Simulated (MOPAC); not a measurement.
# Run report: CH3Cu, frequency calculation

- system: CH3Cu, SMILES [CH3][Cu]
- method: PM6-D3, closed shell, dispersion D3 (MOPAC 23.2.5)

The geometry was optimised with PM6-D3.

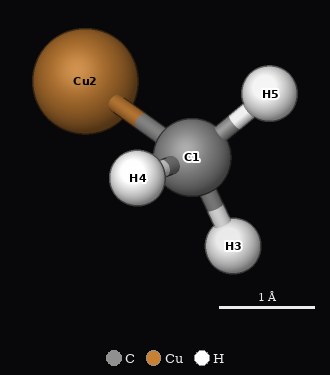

**Figure 1.** The structure (ball-and-stick view, seen at a tilt; atoms are numbered from 1 in the order of the input). Sticks mark near contacts. Bond lengths as drawn: C–Cu 1.93 Å and C–H 1.09 Å.

The input (ch3cu.mop):
```
PM6-D3 THERMO(200,600,200) FORCE AUX(PRECISION=6) THREADS=1
PM6-D3 frequencies

C     -0.165326 +1    -0.017260 +1    -0.065165 +1
Cu     1.658952 +1    -0.048629 +1     0.571528 +1
H     -0.737618 +1    -0.835052 +1     0.371065 +1
H     -0.194737 +1    -0.118966 +1    -1.149320 +1
H     -0.649163 +1     0.920901 +1     0.203851 +1
```

Command:
```bash
mopac ch3cu.mop
```

Output:
```
MOPAC v23.2.5
PM6-D3 CALCULATION RESULTS

 *  PM6-D3     - CORRECT DISPERSION USING D3 METHOD
 *  FORCE      - FORCE CALCULATION SPECIFIED
 *  THREADS=1  - MULTI-THREADING NOT USED
 *  AUX        - OUTPUT AUXILIARY INFORMATION
 *  THERMO     - THERMODYNAMIC QUANTITIES TO BE CALCULATED
PM6-D3 THERMO(200,600,200) FORCE AUX(PRECISION=6) THREADS=1
 PM6-D3 frequencies

   ATOM   CHEMICAL          X               Y               Z
  NUMBER   SYMBOL      (ANGSTROMS)     (ANGSTROMS)     (ANGSTROMS)

     1       C         -0.16532600  *  -0.01726000  *  -0.06516500  *
     2      Cu          1.65895200  *  -0.04862900  *   0.57152800  *
     3       H         -0.73761800  *  -0.83505200  *   0.37106500  *
     4       H         -0.19473700  *  -0.11896600  *  -1.14932000  *
     5       H         -0.64916300  *   0.92090100  *   0.20385100  *

          CARTESIAN COORDINATES

    NO.       ATOM           X           Y           Z

     1         C         -0.1653     -0.0173     -0.0652
     2        Cu          1.6590     -0.0486      0.5715
     3         H         -0.7376     -0.8351      0.3711
     4         H         -0.1947     -0.1190     -1.1493
     5         H         -0.6492      0.9209      0.2039

           Empirical Formula: C H3 Cu  =     5 atoms

      MOLECULAR POINT GROUP   :   C3v

      RHF CALCULATION, NO. OF DOUBLY OCCUPIED LEVELS = 9

          HEAT OF FORMATION =      63.770213 KCALS/MOLE

          CARTESIAN COORDINATE DERIVATIVES

   NUMBER  ATOM         X            Y            Z

     1       C     -0.006343     0.004860    -0.000181
     2      Cu      0.005346     0.002097     0.001130
     3       H      0.004725     0.003204     0.001923
     4       H     -0.000421    -0.003140    -0.001467
     5       H     -0.003307    -0.007020    -0.001406

 DIPOLE           X         Y         Z       TOTAL
 POINT-CHG.     1.480    -0.000     0.000     1.480
 HYBRID        -0.118    -0.000     0.000     0.118
 SUM            1.361    -0.000     0.000     1.361

          GRADIENT NORM =   0.01445

          MOLECULAR WEIGHT =   78.58

          ROTATIONAL CONSTANTS IN CM(-1)

          A =    5.36238451   B =    0.33038571   C =    0.33038472

           PRINCIPAL MOMENTS OF INERTIA IN UNITS OF 10**(-40)*GRAM-CM**2

          A =        5.2202   B =       84.7275   C =       84.7277

          ORIENTATION OF MOLECULE IN FORCE CALCULATION

    NO.       ATOM         X         Y         Z

     1          C      -1.5480    0.0000   -0.0000
     2         Cu       0.3845    0.0000   -0.0000
     3          H      -1.9312    1.0197   -0.0000
     4          H      -1.9313   -0.5098    0.8830
     5          H      -1.9313   -0.5099   -0.8830

    FIRST DERIVATIVES WILL BE USED IN THE CALCULATION OF SECOND DERIVATIVES

          ESTIMATED TIME TO COMPLETE CALCULATION =        0.23 SECONDS

    FOR POINT-GROUP C3v  THERE ARE   6 UNIQUE SYMMETRY FUNCTIONS.

 STEP:   1 TIME =     0.01 SECS, INTEGRAL =      0.01 TIME LEFT: 172799.98
 STEP:   2 TIME =     0.00 SECS, INTEGRAL =      0.01 TIME LEFT: 172799.98
 STEP:   3 TIME =     0.01 SECS, INTEGRAL =      0.02 TIME LEFT: 172799.98
 STEP:   4 TIME =     0.00 SECS, INTEGRAL =      0.02 TIME LEFT: 172799.98
 STEP:   5 TIME =     0.00 SECS, INTEGRAL =      0.02 TIME LEFT: 172799.98
 STEP:   6 TIME =     0.01 SECS, INTEGRAL =      0.02 TIME LEFT: 172799.97
 STEP:   7 TIME =     0.00 SECS, INTEGRAL =      0.02 TIME LEFT: 172799.97
 STEP:   8 TIME =     0.01 SECS, INTEGRAL =      0.03 TIME LEFT: 172799.96
 STEP:   9 TIME =     0.00 SECS, INTEGRAL =      0.03 TIME LEFT: 172799.96
 STEP:  10                       INTEGRAL =      0.03 TIME LEFT: 172799.96
 STEP:  11                       INTEGRAL =      0.03 TIME LEFT: 172799.96
 STEP:  12                       INTEGRAL =      0.03 TIME LEFT: 172799.96
 STEP:  13                       INTEGRAL =      0.03 TIME LEFT: 172799.96
 STEP:  14                       INTEGRAL =      0.03 TIME LEFT: 172799.96
 STEP:  15                       INTEGRAL =      0.03 TIME LEFT: 172799.96

(To convert to Hartree/Bohr^2, multiply by (10^(-21) x N x a0^2)/(4.184 x 627.51) =  0.0642)

           FORCE MATRIX IN MILLIDYNES/ANGSTROM

                  C  1      Cu  2       H  3       H  4       H  5
 ------------------------------------------------------------------
     C    1   9.436582
    Cu    2   2.433553   3.428543
     H    3   3.569935   0.444831   4.227952
     H    4   3.569843   0.445308   0.468343   4.227952
     H    5   3.569704   0.444966   0.468438   0.468343   4.227952

          HEAT OF FORMATION =      63.770213 KCALS/MOLE

          ZERO POINT ENERGY      20.472 KCAL/MOL

           NORMAL COORDINATE ANALYSIS (Total motion = 1 Angstrom)

   Root No.       1         2         3         4         5         6         7         8

                 1 A1      1 E       1 E       2 A1      2 E       2 E       3 E       3 E

                 686.7     822.5     822.5    1245.2    1275.4    1275.4    2703.0    2703.0

           1    0.2587    0.0000   -0.0000   -0.0659   -0.0000    0.0000    0.0000    0.0000
           2    0.0000   -0.0631    0.0082    0.0000   -0.0111   -0.0446   -0.0232   -0.0494
           3   -0.0000   -0.0080   -0.0650   -0.0000   -0.0445    0.0111   -0.0448    0.0256
           4   -0.0597   -0.0000    0.0000   -0.0013   -0.0000    0.0000    0.0000    0.0000
           5   -0.0000    0.0065   -0.0008   -0.0000   -0.0000   -0.0001   -0.0001   -0.0003
           6    0.0000    0.0008    0.0066    0.0000   -0.0001    0.0000   -0.0002    0.0001
           7    0.2271    0.4274   -0.0555    0.2883   -0.0354   -0.1424   -0.0807   -0.1718
           8    0.0054    0.1202   -0.0156    0.1165   -0.0173   -0.0696    0.2025    0.4310
           9   -0.0000    0.0138    0.1130   -0.0000    0.4268   -0.1067   -0.0254    0.0145
          10    0.2271   -0.1670    0.4091    0.2883   -0.1054    0.1020   -0.0945    0.1630
          11   -0.0027    0.1118   -0.0193   -0.0582    0.2904    0.2497   -0.1394    0.1897
          12    0.0046    0.0103    0.1217    0.1009    0.1082    0.2017    0.1934   -0.3626
          13    0.2271   -0.2604   -0.3535    0.2883    0.1408    0.0405    0.1752    0.0088
          14   -0.0027    0.1129   -0.0099   -0.0583   -0.1394    0.3571    0.2210   -0.0163
          15   -0.0046    0.0194    0.1206   -0.1009    0.0011   -0.2290    0.3801    0.0348

   Root No.       9

                 3 A1

                2786.4

           1    0.0223
           2    0.0000
           3    0.0000
           4    0.0007
           5   -0.0000
           6   -0.0000
           7   -0.1043
           8    0.3085
           9   -0.0000
          10   -0.1043
          11   -0.1542
          12    0.2672
          13   -0.1043
          14   -0.1542
          15   -0.2671

           MASS-WEIGHTED COORDINATE ANALYSIS (NORMAL COORDINATES)

   Root No.       1         2         3         4         5         6         7         8

                 1 A1      1 E       1 E       2 A1      2 E       2 E       3 E       3 E

                 686.7     822.5     822.5    1245.2    1275.4    1275.4    2703.0    2703.0

           1    0.8231    0.0000   -0.0000   -0.3889   -0.0000    0.0000    0.0000    0.0000
           2    0.0000   -0.3582    0.0450    0.0000   -0.0639   -0.2577   -0.1320   -0.2547
           3   -0.0000   -0.0450   -0.3582   -0.0000   -0.2577    0.0639   -0.2547    0.1320
           4   -0.4369   -0.0000    0.0000   -0.0172   -0.0000    0.0000    0.0000    0.0000
           5   -0.0000    0.0843   -0.0106   -0.0000   -0.0003   -0.0013   -0.0016   -0.0030
           6    0.0000    0.0106    0.0843    0.0000   -0.0013    0.0003   -0.0030    0.0016
           7    0.2093    0.7031   -0.0883    0.4931   -0.0592   -0.2386   -0.1330   -0.2566
           8    0.0049    0.1978   -0.0248    0.1993   -0.0289   -0.1165    0.3337    0.6439
           9   -0.0000    0.0227    0.1805   -0.0000    0.7164   -0.1777   -0.0418    0.0217
          10    0.2093   -0.2751    0.6531    0.4931   -0.1770    0.1706   -0.1557    0.2435
          11   -0.0025    0.1839   -0.0307   -0.0996    0.4868    0.4187   -0.2298    0.2835
          12    0.0043    0.0168    0.1944    0.1726    0.1812    0.3379    0.3186   -0.5418
          13    0.2093   -0.4280   -0.5647    0.4931    0.2362    0.0680    0.2888    0.0131
          14   -0.0025    0.1858   -0.0157   -0.0996   -0.2346    0.5977    0.3642   -0.0243
          15   -0.0043    0.0318    0.1925   -0.1726    0.0023   -0.3834    0.6264    0.0521

   Root No.       9

                 3 A1

                2786.4

           1    0.1355
           2    0.0000
           3    0.0000
           4    0.0103
           5   -0.0000
           6   -0.0000
           7   -0.1832
           8    0.5419
           9   -0.0000
          10   -0.1832
          11   -0.2709
          12    0.4693
          13   -0.1832
          14   -0.2709
          15   -0.4693

          DESCRIPTION OF VIBRATIONS

 VIBRATION          1    1A1         ATOM PAIR     ENERGY CONTRIBUTION    RADIAL
 FREQUENCY           686.70         C 1 -- Cu2         +32.9% (112.4%)    100.0%
 TRANSITION DIPOLE   0.4090         C 1 -- H 5         +22.4% ( 92.7%)     12.9%
 TRAVEL (Ang.)       0.1119         C 1 -- H 4         +22.4% ( 92.7%)     12.9%
 REDUCED MASS        7.8362         C 1 -- H 3         +22.4% ( 92.7%)     12.9%
 EFFECTIVE MASS     18.7702
 FORCE CONSTANT      2.1772

 VIBRATION          3    1E          ATOM PAIR     ENERGY CONTRIBUTION    RADIAL
 FREQUENCY           822.53         C 1 -- H 4         +42.2% ( 87.9%)      8.7%
 TRANSITION DIPOLE   0.5049         C 1 -- H 5         +35.0% ( 80.1%)      7.7%
 TRAVEL (Ang.)       0.3843         C 1 -- H 3         +14.3% ( 51.1%)      0.4%
 REDUCED MASS        0.5550         C 1 -- Cu2          +8.5% ( 39.5%)      0.0%
 EFFECTIVE MASS      2.7137
 FORCE CONSTANT      0.2212

 VIBRATION          4    2A1         ATOM PAIR     ENERGY CONTRIBUTION    RADIAL
 FREQUENCY          1245.20         C 1 -- H 3         +31.0% ( 54.5%)      1.9%
 TRANSITION DIPOLE   0.7539         C 1 -- H 5         +31.0% ( 54.5%)      1.9%
 TRAVEL (Ang.)       0.3238         C 1 -- H 4         +31.0% ( 54.5%)      1.9%
 REDUCED MASS        0.5166         C 1 -- Cu2          +7.0% ( 25.8%)    100.0%
 EFFECTIVE MASS      2.1503
 FORCE CONSTANT      0.4719

 VIBRATION          6    2E          ATOM PAIR     ENERGY CONTRIBUTION    RADIAL
 FREQUENCY          1275.43         C 1 -- H 5         +51.3% ( 61.8%)      0.4%
 TRANSITION DIPOLE   0.5234         C 1 -- H 4         +32.6% ( 49.3%)      4.3%
 TRAVEL (Ang.)       0.3492         C 1 -- H 3         +11.4% ( 29.1%)     34.5%
 REDUCED MASS        0.4334         C 1 -- Cu2          +4.7% ( 18.7%)      0.0%
 EFFECTIVE MASS      1.5675
 FORCE CONSTANT      0.4154

 VIBRATION          8    3E          ATOM PAIR     ENERGY CONTRIBUTION    RADIAL
 FREQUENCY          2702.97         C 1 -- H 3         +51.6% ( 73.9%)     98.0%
 TRANSITION DIPOLE   0.4904         C 1 -- H 4         +46.6% ( 70.2%)     97.3%
 TRAVEL (Ang.)       0.2225         C 1 -- H 5          +0.9% (  9.9%)      3.8%
 REDUCED MASS        0.5037         C 1 -- Cu2          +0.9% (  9.5%)      0.0%
 EFFECTIVE MASS      1.4696
 FORCE CONSTANT      2.1682

 VIBRATION          9    3A1         ATOM PAIR     ENERGY CONTRIBUTION    RADIAL
 FREQUENCY          2786.45         C 1 -- H 3         +33.3% ( 55.4%)     97.1%
 TRANSITION DIPOLE   0.4603         C 1 -- H 4         +33.3% ( 55.4%)     97.1%
 TRAVEL (Ang.)       0.2717         C 1 -- H 5         +33.3% ( 55.4%)     97.1%
 REDUCED MASS        0.3277         C 1 -- Cu2          +0.2% (  4.0%)    100.0%
 EFFECTIVE MASS      1.1093
 FORCE CONSTANT      1.4992

      SYMMETRY NUMBER FOR POINT-GROUP C3v =  3

          SYSTEM IS A GROUND STATE

 PM6-D3 frequencies

          MOLECULE IS NOT LINEAR

          THERE ARE  9 GENUINE VIBRATIONS IN THIS SYSTEM
          THIS THERMODYNAMICS CALCULATION IS LIMITED TO
          MOLECULES WHICH HAVE NO INTERNAL ROTATIONS

                    CALCULATED THERMODYNAMIC PROPERTIES
                                          *
   TEMP. (K)   PARTITION FUNCTION   H.O.F.    ENTHALPY  HEAT CAPACITY ENTROPY
                                   KCAL/MOL   CAL/MOLE    CAL/K/MOL  CAL/K/MOL

 298.00  VIB.     0.1085D+01                   188.6091     2.5807     0.7954
         ROT.     0.2302D+04                   888.2803     2.9808    18.3647
         INT.     0.2498D+04                  1076.8894     5.5615    19.1601
         TRA.     0.6734D+27                  1480.4672     4.9680    38.9973
         TOT.                       63.770    2557.3566    10.5295    58.1574

 200.00  VIB.     0.1013D+01                    28.0611     0.7839     0.1660
         ROT.     0.1266D+04                   596.1613     2.9808    17.1761
         INT.     0.1282D+04                   624.2223     3.7647    17.3420
         TRA.     0.3703D+27                   993.6021     4.9680    37.0161
         TOT.                       62.831    1617.8245     8.7327    54.3581

 400.00  VIB.     0.1255D+01                   555.9651     4.5950     1.8410
         ROT.     0.3580D+04                  1192.3226     2.9808    19.2422
         INT.     0.4492D+04                  1748.2876     7.5758    21.0832
         TRA.     0.1047D+28                  1987.2043     4.9680    40.4597
         TOT.                       64.948    3735.4919    12.5438    61.5429

 600.00  VIB.     0.1946D+01                  1811.1317     7.7780     4.3420
         ROT.     0.6576D+04                  1788.4838     2.9808    20.4508
         INT.     0.1280D+05                  3599.6156    10.7588    24.7928
         TRA.     0.1924D+28                  2980.8064     4.9680    42.4741
         TOT.                       67.793    6580.4220    15.7268    67.2669

   *: NOTE: HEATS OF FORMATION ARE RELATIVE TO THE
            ELEMENTS IN THEIR STANDARD STATE AT 298K
              (=  Standard Enthalpy of Formation).

            Hvib:  Zero-point energy is not included.
                   frequencies of less than zero cm-1 are not included.
            Hrot = (3/2)RT
            Htra = (3/2)RT + pV = (5/2)RT

            Heat capacity is Cp, not Cv

           FORCE CONSTANT IN CARTESIAN COORDINATES (Millidynes/A)

    ATOM   CHEMICAL       X               Y               Z
   NUMBER   SYMBOL  FORCE CONSTANT  FORCE CONSTANT  FORCE CONSTANT

      1       C        4.929226        5.689327        5.689327
      2      Cu        3.419027        0.185518        0.185518
      3       H        1.013572        3.702442        0.548576
      4       H        1.013559        1.336959        2.914073
      5       H        1.013563        1.337138        2.913890

 *                    *
 * JOB ENDED NORMALLY *
 *                    *

 TOTAL JOB TIME:             0.05 SECONDS

 == MOPAC DONE ==
```

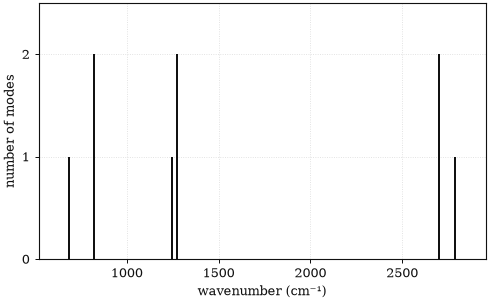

**Figure 2.** Harmonic vibrational wavenumbers from the force constants; neighbouring modes closer than 10 cm⁻¹ are counted in one stick. 9 modes from 687 to 2786 cm⁻¹, none imaginary.

Results in brief:

- outcome: converged
- heat of formation: 63.77 kcal/mol
- basis functions: 16
- zero-point energy: 0.032624 hartree
- wavenumbers, lowest and highest: 687 and 2786 cm⁻¹
- hardware: 1 thread of Arm Neoverse N1, 98 GiB of memory available, shared host
- peak memory: 0.072 GiB

MOPAC's energies along a path are heats of formation.
